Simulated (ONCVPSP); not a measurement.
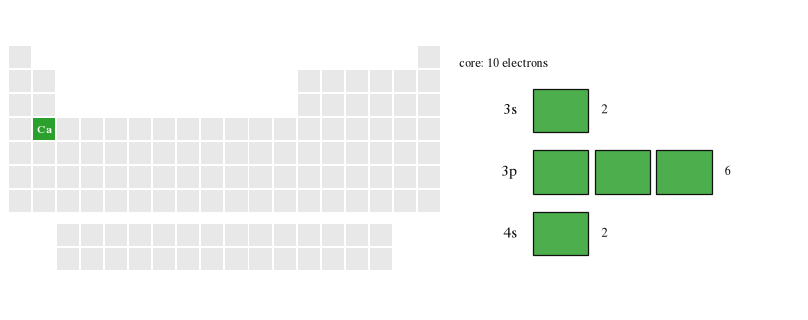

*Left, the place of calcium in the periodic table; right, the valence shells of the reference configuration: a box for each of the 2l + 1 orbitals, shaded by the share of the shell that is filled, with the electron count at the right.*

**Run report: Ca, pseudopotential generation**

Calcium (Ca, Z = 20), core [Ne], reference valence 3s2 3p6 4s2, valence charge 10. Computed at this level: ONCV potential, LDA (Perdew-Wang 92), scalar-relativistic, made with ONCVPSP 4.0.1.

**Input file**
```
# ATOM AND REFERENCE CONFIGURATION
# atsym  z   nc   nv     iexc    psfile
  Ca 20.00    3    3  -001012      upf
#
#   n    l    f
    1    0    2.00
    2    0    2.00
    2    1    6.00
    3    0    2.00
    3    1    6.00
    4    0    2.00
#
# PSEUDOPOTENTIAL AND OPTIMIZATION
# lmax
    2
#
#   l,   rc,      ep,       ncon, nbas, qcut
    0    2.00    0.00    4    9    6.40
    1    1.55    0.00    4    8    8.80
    2    1.55    0.32    4    8    6.10
#
# LOCAL POTENTIAL
# lloc, lpopt,  rc(5),   dvloc0
    2    5    1.55    0.00
#
# VANDERBILT-KLEINMAN-BYLANDER PROJECTORs
# l, nproj, debl
    0    2    2.90
    1    2    3.40
    2    0    0.90
#
# MODEL CORE CHARGE
# icmod, fcfact, rcfact
    3    2.25    1.20
#
# LOG DERIVATIVE ANALYSIS
# epsh1, epsh2, depsh
   -3.00    5.00    0.02
#
# OUTPUT GRID
# rlmax, drl
    6.00    0.01
#
# TEST CONFIGURATIONS
# ncnf
    4
# nvcnf
#   n    l    f
    3
    3    0    2.00
    3    1    6.00
    4    0    1.00
#
    3
    3    0    2.00
    3    1    6.00
    4    0    0.00
#
    3
    3    0    2.00
    3    1    6.00
    4    0    1.50
#
    4
    3    0    2.00
    3    1    6.00
    4    0    1.00
    3    2    1.00
#
```

Hardware: 1 CPU thread, shared host.

Command:
```bash
oncvpsp.x < Ca.dat > Ca.out
```

**The program's output (extracts)**
```
ONCVPSP  (Optimized Norm-Conservinng Vanderbilt PSeudopotential)
scalar-relativistic version 4.0.1

#   n    l    f        energy (Ha)
    1    0    2.00    -1.4471888E+02
    2    0    2.00    -1.5181745E+01
    2    1    6.00    -1.2295595E+01
    3    0    2.00    -1.7210597E+00
    3    1    6.00    -1.0284479E+00
    4    0    2.00    -1.4200998E-01

Reference configufation results
  iterations    20
  all-electron total energy (Ha)   -6.78691466D+02

Begin loop to  construct optimized pseudo wave functions
and semi-local pseudopoentials for all angular momenta

Calculating optimized projector #   1

 for l=   0

    Fraction of norm inside rc  0.955405
    Optimizing pswf for qcut=   6.40 a_B^-1,  ecut=  20.49 Ha
    Residual kinetic energy error=  3.05D-07 Ha

    Energy error per electron        Cutoff
         Ha          eV             Ha
         0.01000     0.27211        4.14
         0.00100     0.02721       11.23
         0.00010     0.00272       14.79
         0.00001     0.00027       17.22

Calculating optimized projector #   2

 for l=   0

    Fraction of norm inside rc  0.055392
    Optimizing pswf for qcut=   6.40 a_B^-1,  ecut=  20.49 Ha
    Residual kinetic energy error=  4.13D-07 Ha

    Energy error per electron        Cutoff
         Ha          eV             Ha
         0.01000     0.27211        3.04
         0.00100     0.02721        8.80
         0.00010     0.00272       13.83
         0.00001     0.00027       16.96

   Wellstate for l =  1  n =  5
     eigenvalue =   2.3716
     asymptotic potential =   2.8716
     half-point radius =  3.0659

Calculating optimized projector #   1

 for l=   1

    Fraction of norm inside rc  0.743738
    Optimizing pswf for qcut=   8.79 a_B^-1,  ecut=  38.65 Ha
    Residual kinetic energy error=  9.99D-08 Ha

    Energy error per electron        Cutoff
         Ha          eV             Ha
         0.01000     0.27211       10.70
         0.00100     0.02721       14.10
         0.00010     0.00272       17.42
         0.00001     0.00027       29.22

Calculating optimized projector #   2

 for l=   1

    Fraction of norm inside rc  0.095186
    Optimizing pswf for qcut=   8.79 a_B^-1,  ecut=  38.65 Ha
    Residual kinetic energy error=  1.16D-06 Ha

    Energy error per electron        Cutoff
         Ha          eV             Ha
         0.01000     0.27211       11.15
         0.00100     0.02721       15.12
         0.00010     0.00272       25.53
         0.00001     0.00027       33.27

WARNING wellstate: moderately localized bound state found for n= 3 l=  2
WARNING scattering state with energy  0.05000000
WARNING will be used for the first projector

   Wellstate for l =  2  n =  4
     eigenvalue =   0.0500
     asymptotic potential =   0.5500
     half-point radius = 24.1163

Calculating optimized projector #   1

 for l=   2

    Fraction of norm inside rc  0.049325
    Optimizing pswf for qcut=   6.10 a_B^-1,  ecut=  18.58 Ha
    Residual kinetic energy error=  1.40D-03 Ha

    Energy error per electron        Cutoff
         Ha          eV             Ha
         0.01000     0.27211       13.16
         0.00100     0.02721       20.08
         0.00010     0.00272       85.56
         0.00001     0.00027      101.78

Construct Vanderbilt / Kleinmman-Bylander projectors

B matrix Hermiticity error, ll=   0
   1   2    7.6668E-05

  Orthonormal projector coefficients -3.2723E+01  5.3024E+00

B matrix Hermiticity error, ll=   1
   1   2   -2.6602E-04

  Orthonormal projector coefficients -6.1127E+00  3.0271E+00

Model core correction analysis
  based on d2Exc/dn_idn_j

d2excae - all-electron derivatives

   -3.813502D-02   -3.481944D-02   -2.665804D-03
   -3.481978D-02   -3.294853D-02   -3.628616D-03
   -2.665713D-03   -3.628116D-03   -2.753098D-02

d2excps - pseudofunction derivatives with no core correction

   -4.523504D-02   -3.829163D-02   -3.310810D-03
   -3.829236D-02   -3.644510D-02   -3.855905D-03
   -3.310935D-03   -3.855429D-03   -2.758349D-02

rms 2nd derivative error    3.121424E-03

rmatch, rhocmatch    0.6182    9.9376

Teter function model core charge with specified parameters

d2excps - pseudofunction derivatives with core correction

   -4.077287D-02   -3.653263D-02   -2.955596D-03
   -3.653279D-02   -3.553074D-02   -3.720522D-03
   -2.955525D-03   -3.720030D-03   -2.755507D-02

rms 2nd derivative error    1.478774E-03

Pseudoatom total energy  -36.987015

Diagnostic tests using Vanderbilt-Kleinman-Bylander pseudopotentials
  1 or more projectors used as specified by nproj input data

   l    rcore       rmatch      e in        delta e   norm test  slope test

   0   2.0087579   2.0697482  -1.7210597   0.0000012   1.0000428   1.0000358
   0   2.0087579   2.0697482  -0.1420100   0.0000011   1.0000200   1.0000166

   1   1.5531537   1.6003108  -1.0284479  -0.0000069   1.0001585   1.0001726
   1   1.5531537   1.6003108   2.3715521   0.0000540   0.9999503   0.9999503

   2   1.5531537   1.6003108   0.0500000   0.0000011   1.0000007   1.0000007

 Testing for bound ghosts
   n   l    E NL Schr. Eq   E Basis Diag.   E Cutoff

       0                      -20.666377     86.89  WARNING - GHOST(-)
   1   0       -1.721058       -1.720778     86.89
   2   0       -0.142009       -0.096423     86.89

   2   1       -1.028455       -1.028043    125.46

 Testing for highly-localized positive-energy ghosts
       l    <radius>/rc     E Basis Diag.   E Cutoff

Test configuration 0

   n   l     f        eae           eps        diff
   1   0  2.0000 -144.71888311
   2   0  2.0000  -15.18174480
   2   1  6.0000  -12.29559536
   3   0  2.0000   -1.72105965   -1.72105848    1.18D-06
   3   1  6.0000   -1.02844786   -1.02845476   -6.90D-06
   4   0  2.0000   -0.14200998   -0.14200886    1.12D-06

    Total energies and differences
      AE_ref= -6.78691466D+02  AE_tst= -6.78691466D+02  dif=  0.00D+00
      PS_ref= -3.69870149D+01  PS_tst= -3.69870149D+01  dif=  6.39D-14
      PSP excitation error= -6.39D-14

Test configuration 1

   n   l     f        eae           eps        diff
   1   0  2.0000 -144.97995205
   2   0  2.0000  -15.44168477
   2   1  6.0000  -12.55561170
   3   0  2.0000   -1.97720153   -1.97765958   -4.58D-04
   3   1  6.0000   -1.28331761   -1.28343918   -1.22D-04
   4   0  1.0000   -0.33697446   -0.33700171   -2.73D-05

    Total energies and differences
      AE_ref= -6.78691466D+02  AE_tst= -6.78454144D+02  dif=  2.37D-01
      PS_ref= -3.69870149D+01  PS_tst= -3.67496747D+01  dif=  2.37D-01
      PSP excitation error= -1.83D-05

Test configuration 2

   n   l     f        eae           eps        diff
   1   0  2.0000 -145.29315020
   2   0  2.0000  -15.75278605
   2   1  6.0000  -12.86684511
   3   0  2.0000   -2.28120418   -2.28249127   -1.29D-03
   3   1  6.0000   -1.58468448   -1.58501951   -3.35D-04

    Total energies and differences
      AE_ref= -6.78691466D+02  AE_tst= -6.78015152D+02  dif=  6.76D-01
      PS_ref= -3.69870149D+01  PS_tst= -3.63106068D+01  dif=  6.76D-01
      PSP excitation error= -9.36D-05

Test configuration 3

   n   l     f        eae           eps        diff
   1   0  2.0000 -144.84204745
   2   0  2.0000  -15.30447357
   2   1  6.0000  -12.41835318
   3   0  2.0000   -1.84230826   -1.84248879   -1.81D-04
   3   1  6.0000   -1.14919525   -1.14924703   -5.18D-05
   4   0  1.5000   -0.23624490   -0.23625238   -7.48D-06

    Total energies and differences
      AE_ref= -6.78691466D+02  AE_tst= -6.78597233D+02  dif=  9.42D-02
      PS_ref= -3.69870149D+01  PS_tst= -3.68927773D+01  dif=  9.42D-02
      PSP excitation error= -4.81D-06

Test configuration 4

   n   l     f        eae           eps        diff
   1   0  2.0000 -144.63830497
   2   0  2.0000  -15.08217267
   2   1  6.0000  -12.19787928
   3   0  2.0000   -1.63351406   -1.63451529   -1.00D-03
   3   1  6.0000   -0.94618472   -0.94677801   -5.93D-04
   4   0  1.0000   -0.12505796   -0.12516737   -1.09D-04
   3   2  1.0000   -0.03144559   -0.03113390    3.12D-04

    Total energies and differences
      AE_ref= -6.78691466D+02  AE_tst= -6.78609250D+02  dif=  8.22D-02
      PS_ref= -3.69870149D+01  PS_tst= -3.69043119D+01  dif=  8.27D-02
      PSP excitation error= -4.87D-04
```

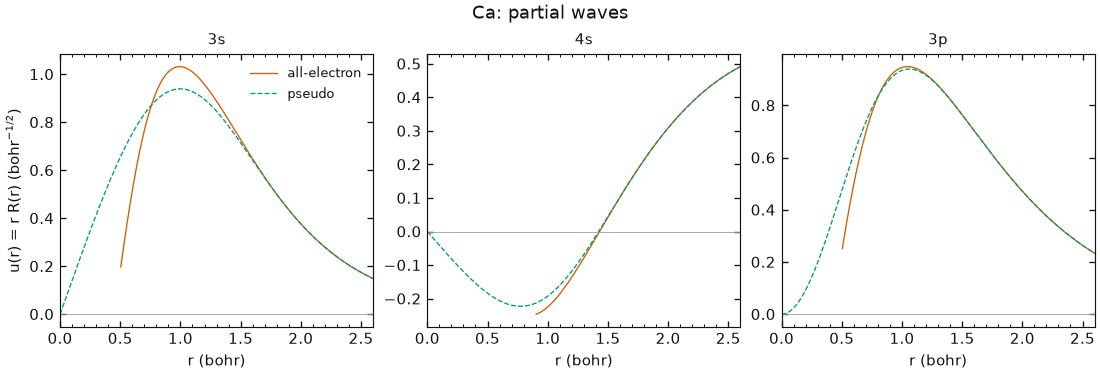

*Pseudo-waves (dashed) against the all-electron radial functions (solid). The innermost oscillations of some all-electron curves aren't drawn. Reference configuration 3s2 3p6 4s2.*

- Matching radii: 3s at 2.00 bohr; 4s at 2.00 bohr; 3p at 1.55 bohr. The curves merge smoothly, so the plot gives these only roughly.
- Nodes of the pseudo-waves: 3s has no node; 4s has a node at about 1.4 bohr; 3p has no node. A node in 4s is expected, since a lower shell of the same l is also in the valence and the two must stay orthogonal. The potential isn't sound: its ghost test gives GHOST(-) flagged for s at -562.4 eV; no localised positive-energy state flagged.

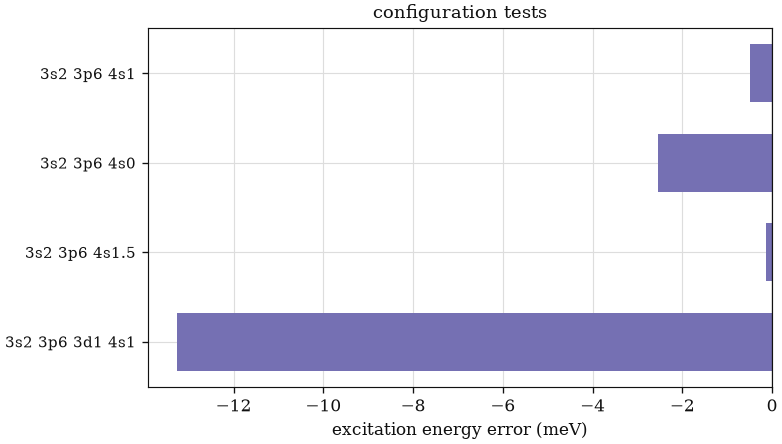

*Errors, all-electron minus pseudo, of the energies of valence configurations relative to the unpolarised reference 3s2 3p6 4s2.*

- Worst configuration: 3s2 3p6 3d1 4s1 (neutral): the error is -13 meV on an all-electron energy of +2.24 eV relative to the reference, or 0.59 %.
- Errors in meV: 3s2 3p6 4s1: -0.5; 3s2 3p6 4s0: -2.5; 3s2 3p6 4s1.5: -0.1; 3s2 3p6 3d1 4s1: -13.
- Configurations within 10 meV and within 50 meV: 3 and 4 of 4.

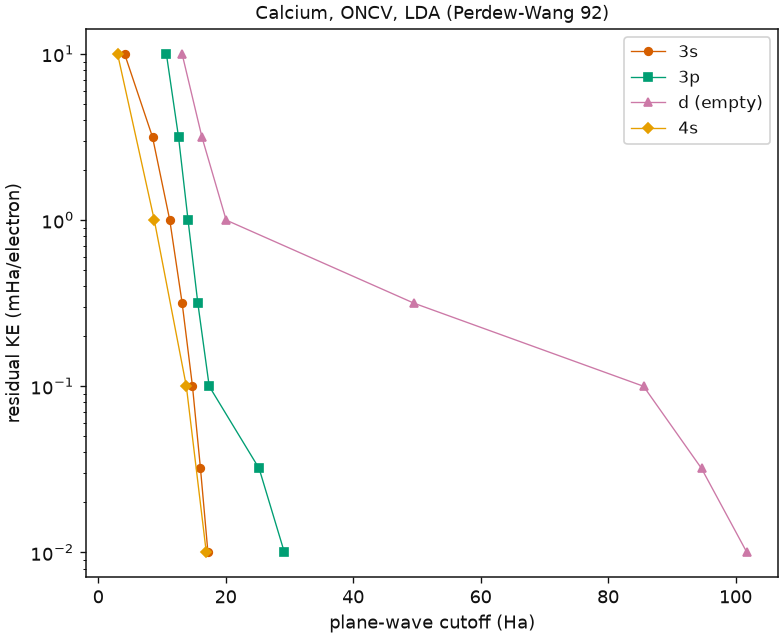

*Residual kinetic energy of the pseudo-waves (the first of each channel, and further valence shells) beyond the plane-wave cutoff, as the generator prints it.*

- Cutoffs for the occupied states: 14 Ha for 1 mHa and 17 Ha for 0.1 mHa per electron. The first is set by 3p.
- Hardest wave at 1 mHa per electron: d (empty), with rc = 1.55 bohr and qcut = 6.1 1/bohr. The optimisation minimises, but can't always remove, the kinetic energy above qcut²/2 = 18.6 Ha, and a larger rc would as a rule soften the wave at some cost in transferability.
- Cutoffs for 1 mHa per electron: d (empty): 20 Ha; 3p: 14 Ha; 3s: 11 Ha; 4s: 8.8 Ha.

**Results in brief**

- outcome: generated, with a ghost state
- cutoffs needed: 14 Ha and 17 Ha (the cutoffs at which the residual kinetic energy of the hardest occupied pseudo-wave falls to 1 and 0.1 mHa per electron); the channels without a valence shell are harder: d needs 20 Ha for 1 mHa
- ghost test: GHOST(-) flagged for s at -562.4 eV; no localised positive-energy state flagged
- largest excitation error: -13 meV (all-electron minus pseudo) for 3s2 3p6 3d1 4s1, out of 4 test configurations
- rms error of d²Exc/dni dnj: 3.12 mHa without and 1.48 mHa with the model core
- range over which the phases arctan(r R′/R) at the test radius agree within 0.05 rad (a looser test near the poles than one of phase shifts): s: over the whole range computed; p: up to about 3.3 Ha; d: between about -0.6 and 1.4 Ha; f: not judged, local potential alone
- wall time: 4.1 s

**Remarks**

The potential has a bound ghost state, so it can't be used as it stands. Warnings of the program, in the generation or the tests: wellstate: moderately localized bound state found for n= 3 l= 2.
